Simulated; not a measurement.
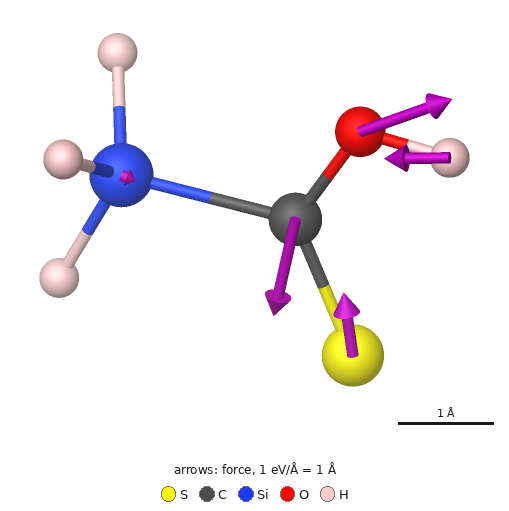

Starting geometry of CH4OSSi with the computed forces as purple arrows. The picture is a ball-and-stick view, seen at a tilt.

It is one of the separated products of a reaction.

Method: RKS PBE0-D4/def2-TZVP.

Input
```yaml
crystal:
  periodic: [false, false, false]
  atoms:
    - {symbol: S, position_ang: [1.679123, -0.077099, -0.539435]}
    - {symbol: C, position_ang: [0.116825, -0.024915, -0.029535]}
    - {symbol: Si, position_ang: [-0.590196, -1.349364, 1.146664]}
    - {symbol: O, position_ang: [-0.760507, 0.893154, -0.360269]}
    - {symbol: H, position_ang: [-0.361632, 1.564439, -0.965174]}
    - {symbol: H, position_ang: [-1.010341, -0.663141, 2.393230]}
    - {symbol: H, position_ang: [0.463369, -2.350829, 1.411137]}
    - {symbol: H, position_ang: [-1.768484, -1.961847, 0.485217]}
basis:
  gaussian: {orbitals: def2-TZVP}
hamiltonian: {xc: pbe0, dispersion: d4}
relax: {f_tol: 0.005, max_steps: 200}
```

Run as
```bash
dft run in.yaml --threads 4 --pin off --events-out ev --progress --plain --max-ram 9574MiB
```

Q: Is this structure relaxed? If not, where do the atoms go?

A: It isn't relaxed: the largest force vector, on C2, is 1.19 eV/Å. The final displacements follow the starting forces only in part (cosine between the two patterns 0.43). The energy falls by 2.90 kJ/mol in 5 geometry steps. Largest force component: 1 eV/Å at the start, 0.0024 eV/Å at the end. The largest moves after the best rigid fit, 0.050 Å, are those of S1 and H5. Largest moves by element: S 0.050 Å, H 0.050 Å, O 0.012 Å, C 0.008 Å, Si 0.002 Å. Near-neighbour distances that change, for instance: S1–C2 1.644 → 1.624 Å, C2–O4 1.312 → 1.331 Å, O4–H5 0.988 → 0.973 Å, C2–Si3 1.907 → 1.902 Å. Among the angles between lasting bonds that change: C2–O4–H5 111.1° → 107.8°, S1–C2–Si3 121.4° → 123.6°, S1–C2–O4 125.4° → 123.4°.

Timing: the PBE0-D4/def2-TZVP relaxation behind this (8 atoms in its input) took 16 s on 4 threads of Arm Neoverse V1. The host was shared with other jobs. The program was a development build.
